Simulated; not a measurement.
# Free-standing triangular Mn monolayer, spacing 2.845 A from above and from the side

Free-standing triangular Mn monolayer, spacing 2.845 A; a = 2.845 Å in the plane. The atoms were relaxed with PBE.

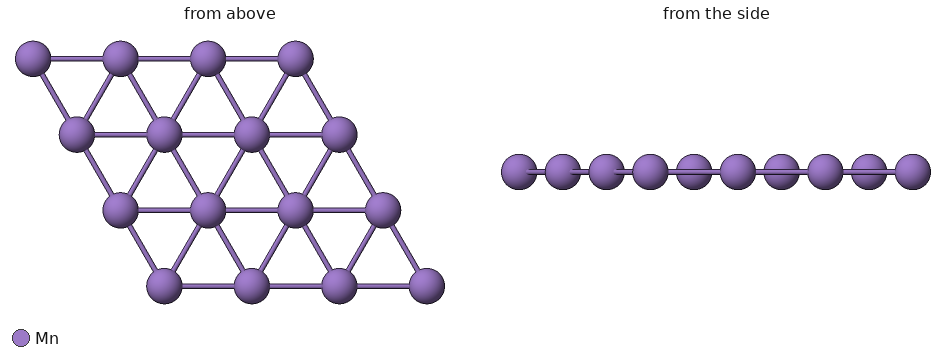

All atoms lie in one plane. Each Mn has six Mn neighbours, 2.84 Å away.

Cost of the run (relaxation of atoms, PBE, spin-polarised, Mn, 1 atom, k-mesh 16×16×1, cutoff 420 eV): 1.1 s of wall time on 4 threads of Arm Neoverse V2, shared host.
